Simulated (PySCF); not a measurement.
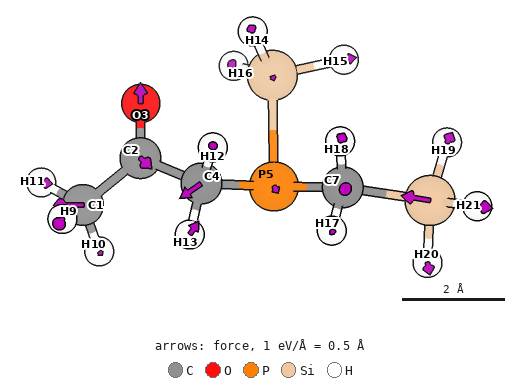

Starting geometry of C4H13OPSi2 with the computed forces as purple arrows. Style: ball-and-stick. Shown at a tilt.

The start comes from GFN2-xTB. Its atoms were then displaced at random by about 0.01 Å.

Theory: PBE0-D3(BJ)/def2-SVP geometry optimisation, gas phase (PySCF 2.14.0, density-fitted response routines). 

**Is this structure relaxed? If not, where do the atoms go?**

It isn't relaxed: the largest force vector, on a C atom, is 1.82 eV/Å. The final displacements have little in common with the starting forces (cosine between the two patterns 0.03). The energy falls by 5.56 kcal/mol in 20 geometry steps. The largest move after the best rigid fit is that of the O atom, 0.65 Å. Largest moves by element: O 0.65 Å, H 0.61 Å, C 0.30 Å, P 0.16 Å, Si 0.15 Å. Near-neighbour distances that change, for instance: O–Si 2.689 → 2.865 Å, H–Si 1.456 → 1.496 Å, C–C 1.469 → 1.502 Å, C–H 1.072 → 1.101 Å. Bond angles that change, for instance: P–Si–H 109.4° → 113.5°, C–C–P 107.5° → 111.5°, C–Si–H 105.8° → 109.7°. Among other motions, groups turn about C–C by about 30°. The run took 3.7 min on 1 thread of AMD EPYC 9R45 96-Core Processor, with other jobs on the host.
